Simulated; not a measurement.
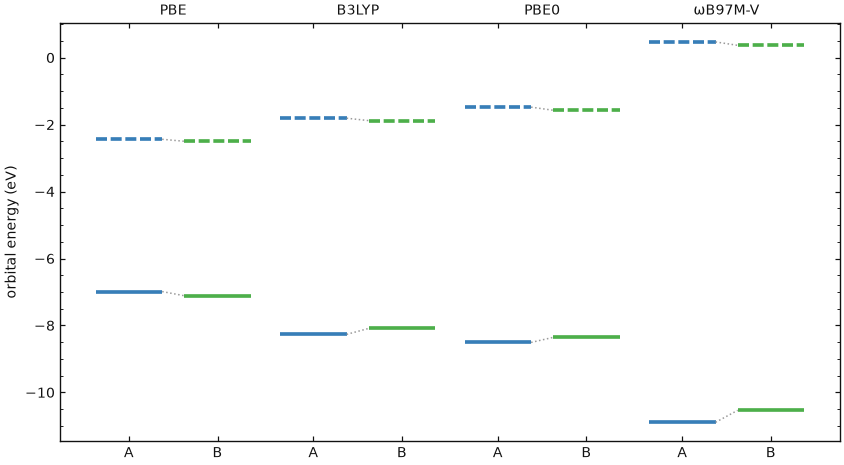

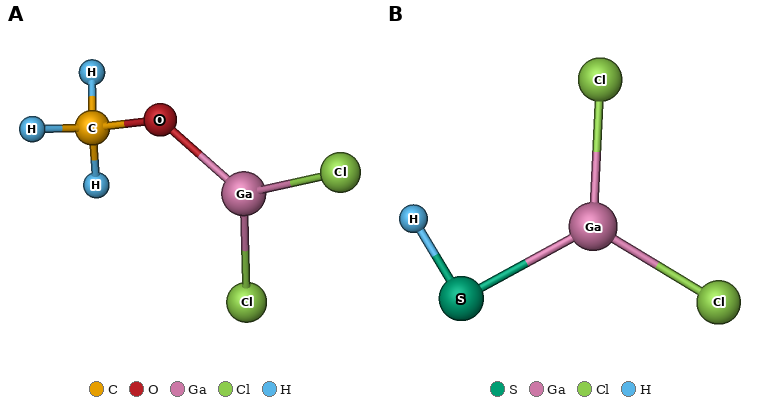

One change: A, CH₃Cl₂GaO (SMILES C[O][Ga]([Cl])[Cl]), becomes B, GaHSCl₂ (SMILES [SH][Ga]([Cl])[Cl]). CH₃O (bound through O) on Ga is replaced by SH. HOMO (solid) and LUMO (dashed) computed in def2-TZVPP at PBE0-D4/def2-TZVP geometries, both minima by their frequencies, gas phase. Empty levels above zero depend strongly on the basis.

> What does the change do to HOMO and LUMO?

PBE: the HOMO falls by 0.12 eV, the LUMO falls by 0.06 eV, and the separation goes from 4.55 to 4.61 eV. B3LYP: the HOMO rises by 0.18 eV, the LUMO falls by 0.07 eV, and the separation goes from 6.46 to 6.21 eV. PBE0: the HOMO rises by 0.15 eV, the LUMO falls by 0.09 eV, and the separation goes from 7.03 to 6.78 eV. ωB97M-V: the HOMO rises by 0.36 eV, the LUMO falls by 0.10 eV, and the separation goes from 11.36 to 10.90 eV.

> Do the functionals agree on the effect?

Not on every direction; the HOMO shift lies between −0.12 and 0.36 eV and the LUMO shift between −0.10 and −0.06 eV, while the separations themselves differ by up to 6.8 eV between functionals.

Caveats: one conformer of each flexible molecule.
